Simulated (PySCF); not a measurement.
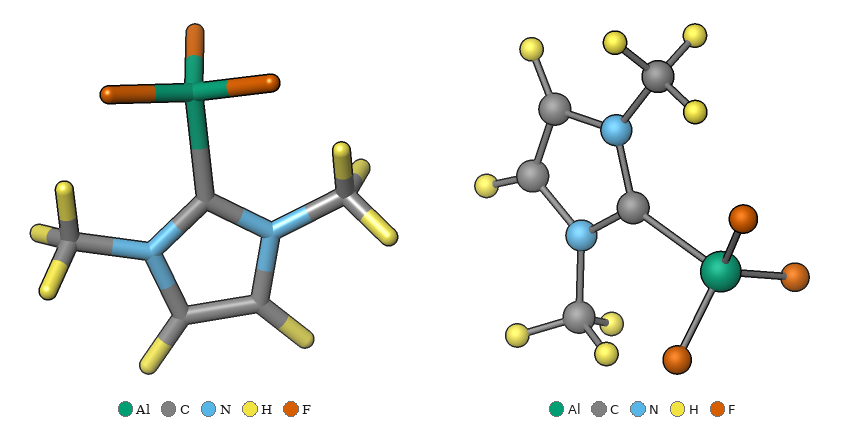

Two views of one molecule.

Count the atoms of each element.

Answer. C₅H₈AlF₃N₂, 19 atoms: 5 carbon, 8 hydrogen, 1 aluminium, 3 fluorine and 2 nitrogen.

How many bonds of each kind are drawn?

Answer. 8 C–H, 6 C–N, 3 Al–F, 1 C–C, 1 C–Al. Sticks follow a distance rule.

More results for the same structure follow; atom numbers are the same in all pictures, views and colours differ. The geometry was computed by an optimisation with PBE0-D3(BJ)/def2-SVP. No frequency run is at hand to confirm it as a minimum.

Shape

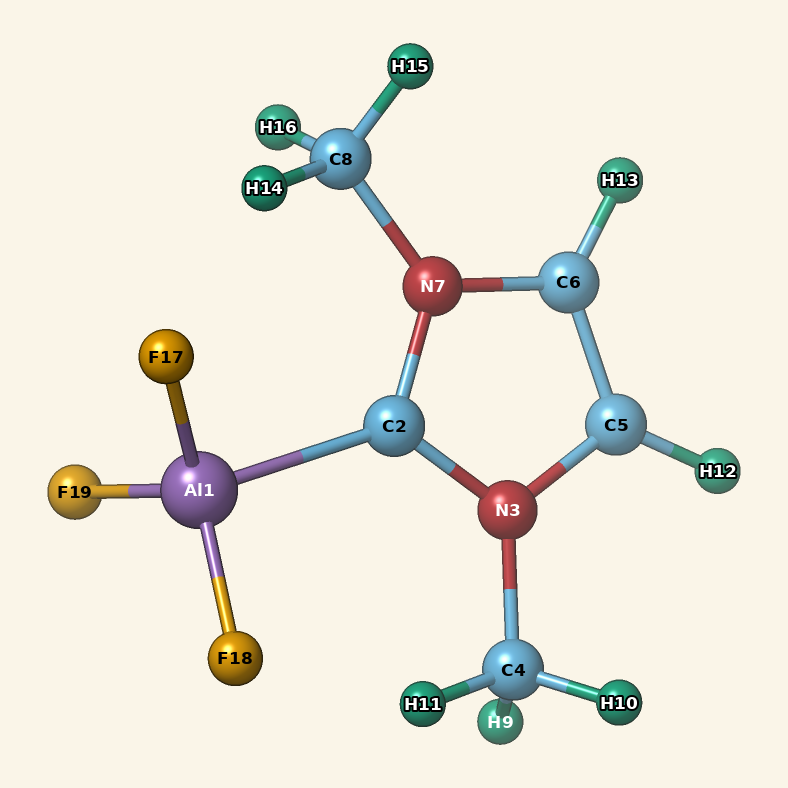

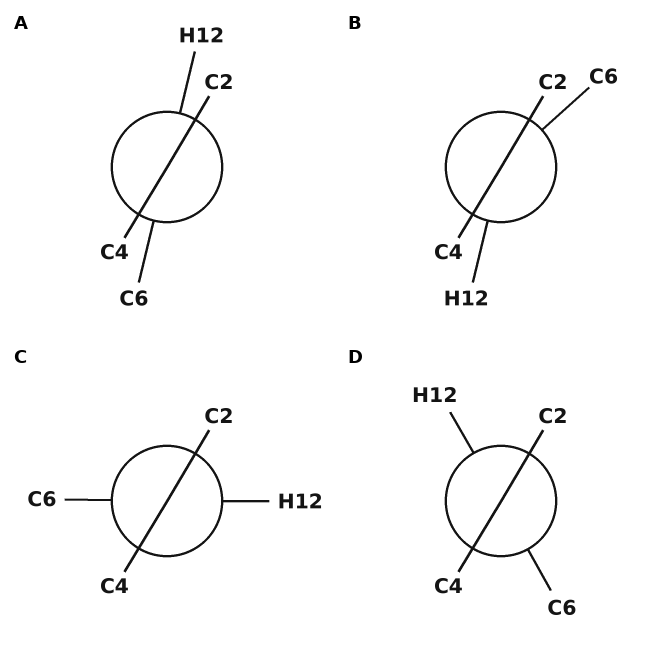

Atoms fade into the background with distance from the viewer. Bonds that would overlap in a projection are set slightly apart. No frequency run is at hand to confirm it as a minimum.

Which Newman projection shows the view along N3–C5, with N3 in front?

Answer. B. The torsion angle C4–N3–C5–C6 is 180°, antiperiplanar (anti).

Polarisability

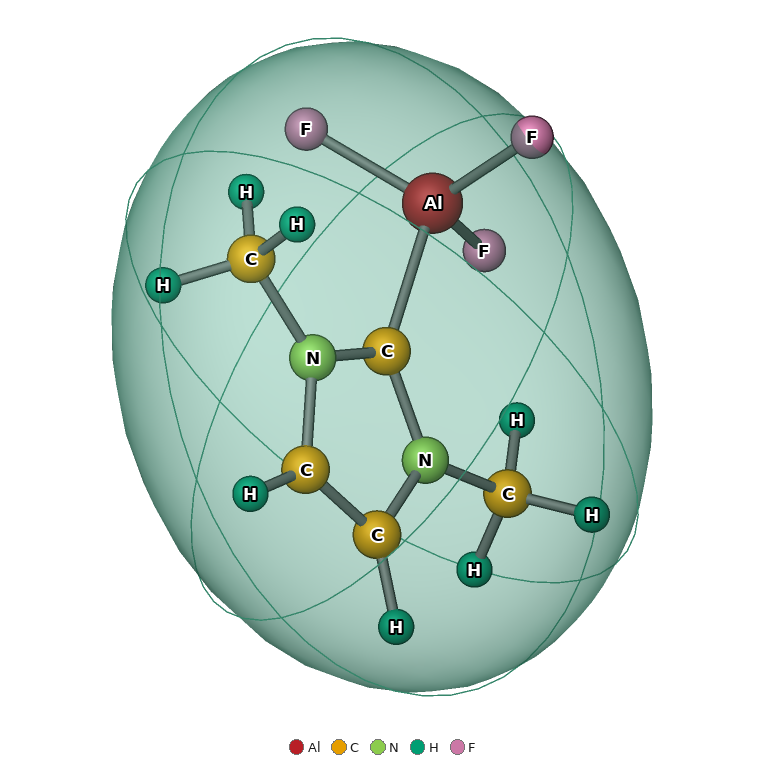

The ellipsoid shows the static dipole polarisability: its half-axes are proportional to the principal values. No frequency run is at hand to confirm it as a minimum. Computed with B3LYP/def2-SVPD (PySCF 2.14.0).

How large and how anisotropic is the polarisability?

Answer. Principal values 67.1, 102.3, 107.6 bohr³; mean 92.3 bohr³ (13.68 Å³); anisotropy 38.1 bohr³, so the longest axis is 1.60 times the shortest.

Ring current

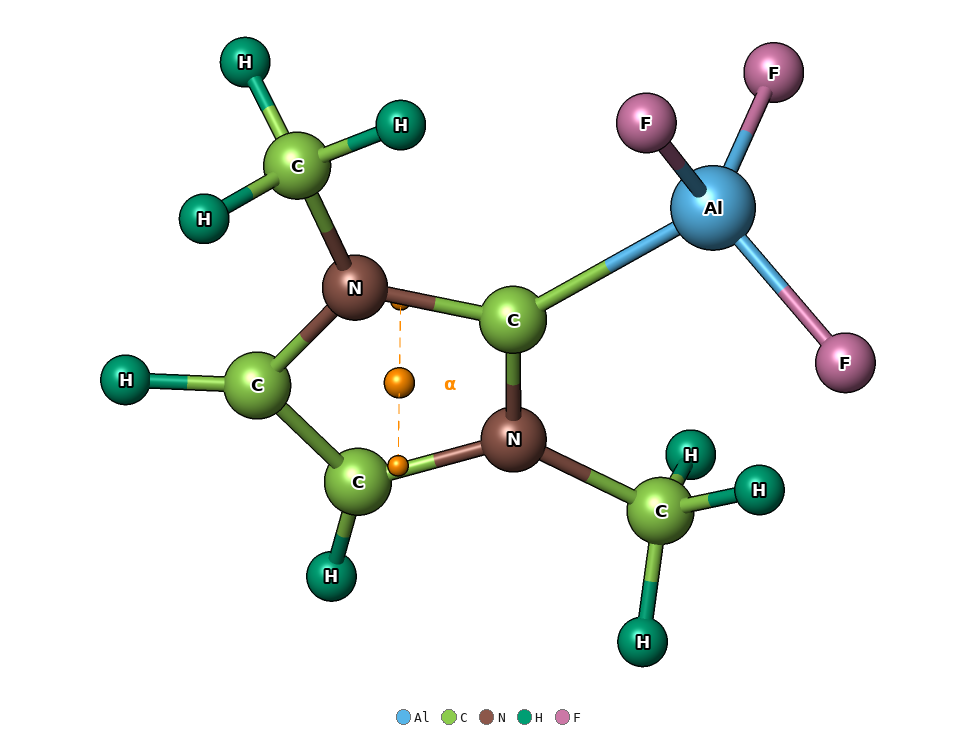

The small points mark where nucleus-independent chemical shifts (NICS) were computed: at the centre of each lettered ring and 1 Å above and below it. No frequency run is at hand to confirm it as a minimum. Properties computed with GIAO PBE/pcSseg-1 (pcSseg-2 on Al) NMR shielding, non-relativistic, gas phase (PySCF 2.14.0).

Give NICS(0), NICS(1) and the out-of-plane component NICS(1)zz for each ring (means of the two sides).

```json
{"ring": "α", "members": "C3N2", "NICS(0)": "−13.0", "NICS(1)": "−10.3", "NICS(1)zz": "−26.1"}
```

Values in ppm.

What do the values say about the ring currents?

Answer. Ring α: diatropic, as in an aromatic ring. NICS is one index among several.

Core levels

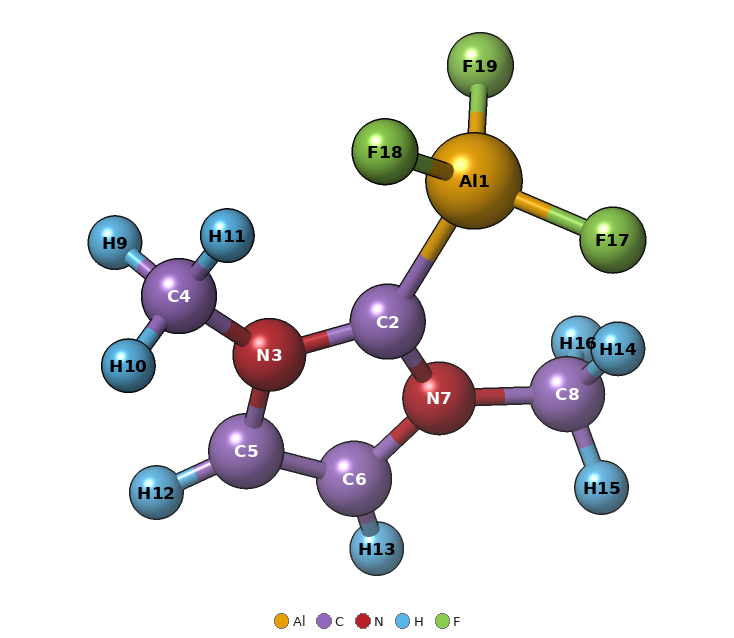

No frequency run is at hand to confirm it as a minimum. Level of theory: delta-SCF UKS SCAN, pcX-2 on the ionised atom (unc-x2c-TZVPall on a metal), pcseg-1 elsewhere, spin-free X2C (PySCF 2.14.0).

Give the core-electron binding energies (to vacuum; p and d levels without spin–orbit splitting) of Al1 1s, Al1 2p, C2 1s, N3 1s, C4 1s, C5 1s, F17 1s.

| atom | level | binding energy (eV) |
| --- | --- | --- |
| Al1 | 1s | 1566.9 |
| Al1 | 2p | 80.2 |
| C2 | 1s | 292.0 |
| N3 | 1s | 407.5 |
| C4 | 1s | 292.6 |
| C5 | 1s | 292.2 |
| F17 | 1s | 690.5 |

Cost: 4 timed runs behind this (inputs of 19 atoms) needed 39 s to 4.7 min of wall time each, on 2 threads of Intel Xeon 6975P-C. Of these: PBE/pcSseg-1 Al:pcSseg-2 NMR shielding, 39 s; TDDFT B3LYP/def2-SVPD, 64 s; PBE0-D3(BJ)/def2-SVP geometry optimisation, 4.7 min. This isn't a like-for-like benchmark. The hosts were shared, so the times are rough.
